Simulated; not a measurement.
# Single-point calculation of C2H2F2

- system: C2H2F2
- method: wB97M-V/def2-TZVP, RKS

The geometry was optimised with wB97X-V/def2-SVP.

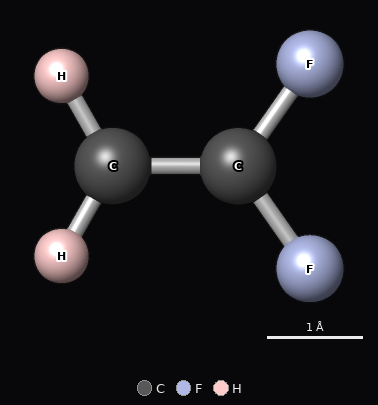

The input geometry (ball-and-stick view, seen on its broad side).

**Input file**
```yaml
basis:
  gaussian: {orbitals: def2-TZVP}
crystal:
  periodic: [false, false, false]
  atoms:
    - {symbol: C, position_ang: [-0.474455, 0.729345, -0.020622]}
    - {symbol: C, position_ang: [-0.009300, -0.501547, 0.129278]}
    - {symbol: F, position_ang: [0.632519, -0.942699, 1.190349]}
    - {symbol: F, position_ang: [-0.120496, -1.464737, -0.760867]}
    - {symbol: H, position_ang: [-0.994534, 0.999501, -0.939775]}
    - {symbol: H, position_ang: [-0.332234, 1.459038, 0.776638]}
hamiltonian: {xc: {name: wB97M-V}}
```

Launched with:
```bash
dft run run.yaml --threads 1 --pin off --max-ram 3480MiB --events-out events.jsonl --progress --plain --runs-dir runs
```

**What the program printed**
```
Functional definition: wB97M-V
  name "wB97M-V"
  parameter omega = 0.3/bohr
  parameter cx = 0.15
  parameter cx01 = 1.007
  parameter cx10 = 0.259
  parameter css00 = 0.443
  parameter css04 = -1.437
  parameter css10 = -4.535
  parameter css20 = -3.390
  parameter css43 = 4.278
  parameter cos00 = 1.000
  parameter cos10 = 1.358
  parameter cos20 = 2.924
  parameter cos21 = -8.812
  parameter cos60 = -1.390
  parameter cos61 = 9.142
  parameter b = 6.0
  parameter c = 0.01
  gx(w, u) = 1 - cx + cx01*u + cx10*w
  gss(w, u) = css00 + css04*u^4 + css10*w + css20*w^2 + css43*w^4*u^3
  gos(w, u) = cos00 + cos10*w + (cos20 + cos21*u)*w^2 + (cos60 + cos61*u)*w^6
  exchange = spin_sum(e_x_unif_sr(omega)*gx(b97_w, b97_u_x)) + cx*exact_x_sr(omega) + exact_x_lr(omega)
  correlation = spin_sum(e_c_pw_mod_same_spin*gss(b97_w, b97_u_same))
      + integral(e_c_pw_mod_opposite_spin*gos(b97_w_opposite, b97_u_opposite)) + vv10(b, c)
760 factors; their error is unknown
174 factors; integrals over basis functions are off by at most 9.8e-6 eV
mean field evaluation 1: about -7536.9996 eV, gradient 4.3e1 eV
mean field evaluation 2: about -7537.8871 eV, gradient 3.8e1 eV
mean field evaluation 4: about -7540.4769 eV, gradient 1.3e0 eV
mean field evaluation 8: about -7540.4902 eV, gradient 5.8e-2 eV
mean field evaluation 16: about -7540.4949 eV, gradient 2.8e-5 eV
mean field -7540.49489663 eV, -277.1080763203 hartree, gradient 2.8e-5 eV, S^2 0.000000; 0 other end points of the search recorded, 0 dependent functions left out
reference -7540.49492792 eV, -277.1080774700 hartree; 16, 16 occupied and 120, 120 virtual orbitals, 760 factors
Total energy: -7540.49492792 eV, -277.1080774700 hartree
```

**Results in brief**

| quantity | value |
| --- | --- |
| outcome | converged |
| total energy | −277.108077 hartree |
| basis functions | 136 |
| SCF solution under orbital rotations | stable |
| hardware | 1 thread of Arm Neoverse V2, 24 GiB of memory available, shared host |
| wall time | 6.9 s |
| peak memory | 0.26 GiB |
